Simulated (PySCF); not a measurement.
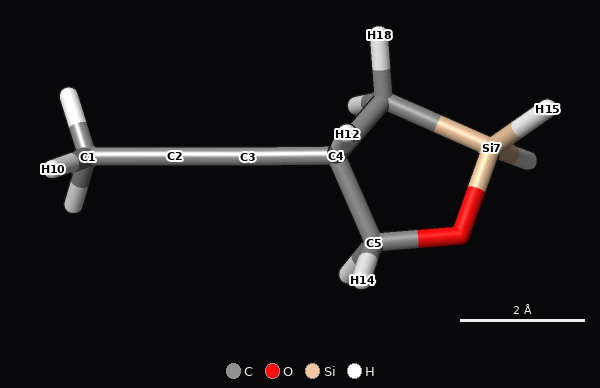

**Figure 1.** The input geometry (stick view, seen at a tilt; atoms are numbered from 1 in the order of the input). Bond lengths as drawn: C–C 1.20 to 1.54 Å, C–H 1.09 to 1.10 Å, C–O 1.41 Å, C–Si 1.91 Å, H–Si 1.46 Å and O–Si 1.64 Å.

Excited-state calculation, with input and output: C6H10OSi

C6H10OSi, computed with TDDFT PBE/ANO-RCC-VDZP, vertical, gas phase, core orbitals frozen in the response (PySCF 2.14.0).

The run did not end well. The geometry comes from this level: GFN2-xTB.

The input:
```
{"job": {"kind": "uv", "xc": "PBE", "basis": "ANO-RCC-VDZP", "nstates": 25, "ntriplets": 5, "tda": false, "scf": {"conv": 0.01, "diis": false, "max_cycle": 68}}, "charge": 0, "multiplicity": 1}
C      3.544244    -0.585025     0.272962
C      2.190100    -0.290560    -0.144254
C      1.072250    -0.050122    -0.505041
C     -0.290940     0.253028    -0.889546
C     -1.134395    -1.025188    -1.043782
O     -2.498536    -0.687921    -1.008388
Si    -2.840155     0.699280    -0.211662
C     -1.017860     1.130729     0.141755
H      3.949959     0.251937     0.841034
H      4.175401    -0.758497    -0.598388
H      3.554574    -1.476077     0.900422
H     -0.287094     0.773849    -1.854552
H     -0.915172    -1.719263    -0.224043
H     -0.930721    -1.531238    -1.991495
H     -3.509705     1.605435    -1.138786
H     -3.603416     0.415411     0.999333
H     -0.729677     0.825331     1.149005
H     -0.737616     2.175210     0.029007
```

The first line tells a small driver script what to run in PySCF; the rest is the geometry in Å.

Run on 1 CPU thread, shared host.

Command:
```bash
OMP_NUM_THREADS=1 python <driver script> task.json out
```

What the program printed:
```
final grid: 144104 points
cycle   1  E = -598.5686870465  dE =  9.736e-01  |g| = 8.893e-01  |ddm| = 5.871e+00
cycle   2  E = -598.0264195693  dE =  5.423e-01  |g| = 1.822e+00  |ddm| = 2.831e+00
cycle   3  E = -596.9031600948  dE =  1.123e+00  |g| = 2.827e+00  |ddm| = 4.033e+00
cycle   4  E = -585.9161785166  dE =  1.099e+01  |g| = 4.713e+00  |ddm| = 1.607e+01
cycle   5  E = -480.0230719933  dE =  1.059e+02  |g| = 1.743e+01  |ddm| = 2.299e+01
cycle   6  E = -230.2330949646  dE =  2.498e+02  |g| = 2.061e+01  |ddm| = 4.245e+01
cycle   7  E = -280.0600811250  dE = -4.983e+01  |g| = 1.697e+01  |ddm| = 6.944e+01
cycle   8  E = -46.0294031048  dE =  2.340e+02  |g| = 2.108e+01  |ddm| = 2.128e+02
cycle   9  E = -252.8940065413  dE = -2.069e+02  |g| = 1.354e+01  |ddm| = 2.235e+02
cycle  10  E = -47.7497045612  dE =  2.051e+02  |g| = 2.115e+01  |ddm| = 2.284e+02
[... 48 cycles left out ...]
cycle  59  E = -252.7555169345  dE = -2.050e+02  |g| = 1.354e+01  |ddm| = 2.285e+02
cycle  60  E = -47.7828516738  dE =  2.050e+02  |g| = 2.115e+01  |ddm| = 2.285e+02
cycle  61  E = -252.7555169345  dE = -2.050e+02  |g| = 1.354e+01  |ddm| = 2.285e+02
cycle  62  E = -47.7828516738  dE =  2.050e+02  |g| = 2.115e+01  |ddm| = 2.285e+02
cycle  63  E = -252.7555169345  dE = -2.050e+02  |g| = 1.354e+01  |ddm| = 2.285e+02
cycle  64  E = -47.7828516738  dE =  2.050e+02  |g| = 2.115e+01  |ddm| = 2.285e+02
cycle  65  E = -252.7555169345  dE = -2.050e+02  |g| = 1.354e+01  |ddm| = 2.285e+02
cycle  66  E = -47.7828516738  dE =  2.050e+02  |g| = 2.115e+01  |ddm| = 2.285e+02
cycle  67  E = -252.7555169345  dE = -2.050e+02  |g| = 1.354e+01  |ddm| = 2.285e+02
cycle  68  E = -47.7828516738  dE =  2.050e+02  |g| = 2.115e+01  |ddm| = 2.285e+02
SCF not converged, last energy = -47.7828516738
```

What the run reported:

```tsv
quantity	value
outcome	not converged
total energy	−47.782852 hartree
HOMO	−108.99 eV
LUMO	−108.69 eV
dipole moment	874.52 D
wall time	7.3 min
peak memory	0.69 GiB
```

Some settings of this run were drawn to be unusual or wrong. The run did not converge. At least one of its steps failed, so the values that rest on that step are not results.

Hardware used: one thread of Arm Neoverse V1. The machine was shared with other jobs.
